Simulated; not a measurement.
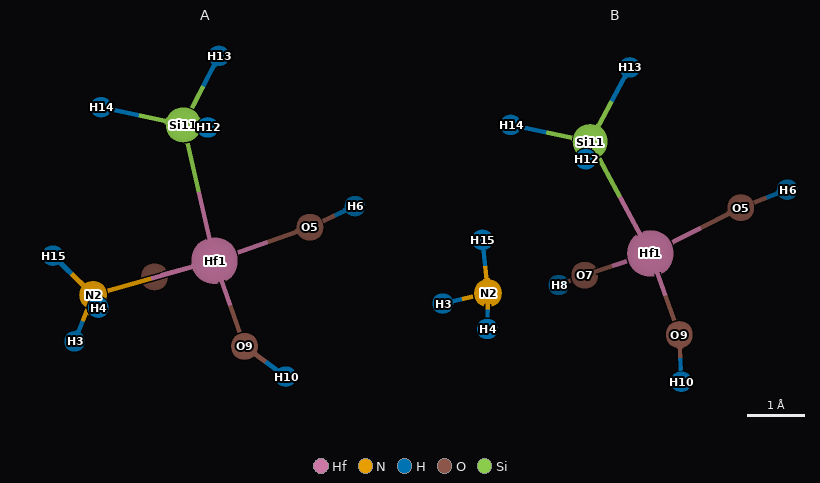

Two geometries of HfSiNH9O3, drawn at one scale. One is the start of a relaxation, the other its converged end. Style: ball-and-stick. Shown at a tilt.

Computed with RHF/def2-SVP. (no spin polarisation; force threshold 0.03 eV/Å; at most 50 steps)

> Which one is relaxed?

Structure A is the relaxed one. The run was meant to prepare an end point of a later path (reaction) calculation, from a guessed geometry; whether the relaxed structure still is that end point isn't judged here. H3 moves most after the best rigid fit: 1.05 Å. Largest moves by element: H 1.05 Å, O 0.55 Å, Hf 0.53 Å, N 0.47 Å, Si 0.39 Å. Some distances before and after: Hf1–H3 3.954 → 2.932 Å, Hf1–H4 4.012 → 2.995 Å, Hf1–N2 3.399 → 2.468 Å, Hf1–H15 3.615 → 3.029 Å. New bonds form, among them: Hf1–N2 (3.40 → 2.47 Å). Bond angles that change, for instance: Hf1–O7–H8 172.3° → 145.0°, Hf1–O9–H10 161.7° → 143.1°, O7–Hf1–Si11 108.3° → 115.2°. Among other motions, groups turn about Hf1–Si11 by about 20°. After 25 accepted moves (31 points after the start) the energy has fallen by 15.8 kcal/mol. The largest force component goes from 1.1 to 0.012 eV/Å. The line search rejected the trial steps at points 11, 13, 20, 21, 26, 27 of the run, counted from 0. The forces were under the threshold at step 14 (counted from 0), but the run went on from there.

Limits of the set-up: the start holds two separate molecules, 2.3 Å apart at their closest, whose relative position is a soft coordinate and is computed without a dispersion correction; Hartree-Fock leaves out electron correlation.

Cost: the run behind this (15 atoms in its input) needed 68 s on 4 threads of Arm Neoverse V1, with a peak memory of 0.43 GiB. The command was `dft run input.yaml --threads 4 --pin off --max-ram 5120MiB --backend cpu --events-out ev --progress --plain --runs-dir out`. The host was shared, so the time is rough. The program was a development build.
